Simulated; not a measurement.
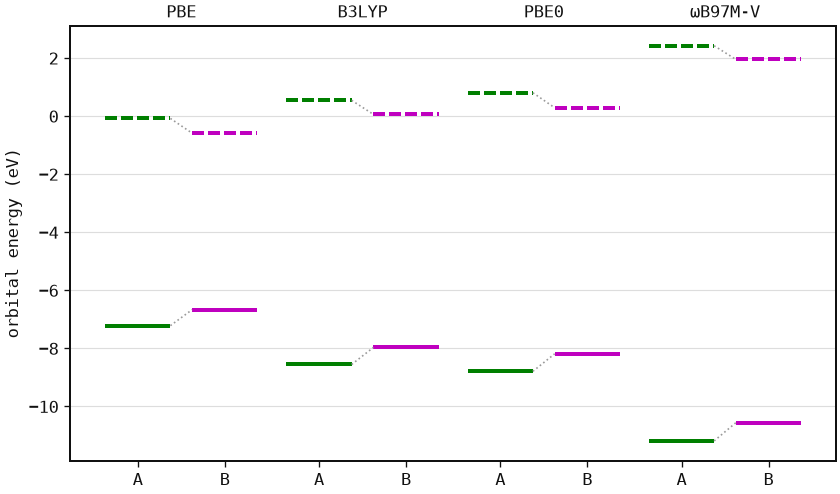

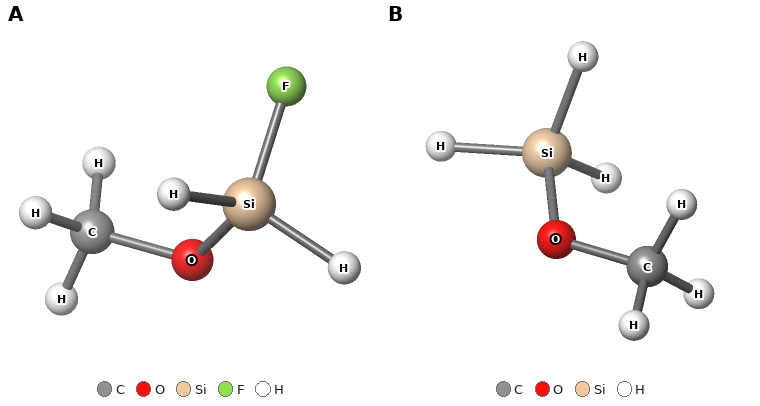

One change: A, CH₅FOSi (SMILES CO[SiH2]F), becomes B, CH₆OSi (SMILES CO[SiH3]). F on Si is replaced by H. HOMO (solid) and LUMO (dashed) computed in def2-TZVPP at PBE0-D4/def2-TZVP geometries, both minima by their frequencies, gas phase. Empty levels above zero depend strongly on the basis.

### What does the change do to HOMO and LUMO?

PBE: the HOMO rises by 0.55 eV, the LUMO falls by 0.51 eV, and the separation goes from 7.14 to 6.08 eV. B3LYP: the HOMO rises by 0.59 eV, the LUMO falls by 0.48 eV, and the separation goes from 9.10 to 8.03 eV. PBE0: the HOMO rises by 0.60 eV, the LUMO falls by 0.51 eV, and the separation goes from 9.60 to 8.48 eV. ωB97M-V: the HOMO rises by 0.63 eV, the LUMO falls by 0.47 eV, and the separation goes from 13.61 to 12.51 eV.

### Do the functionals agree on the effect?

They agree on the direction for both levels; the HOMO shift lies between 0.55 and 0.63 eV and the LUMO shift between −0.51 and −0.47 eV, while the separations themselves differ by up to 6.5 eV between functionals.

Caveats: one conformer of each flexible molecule.
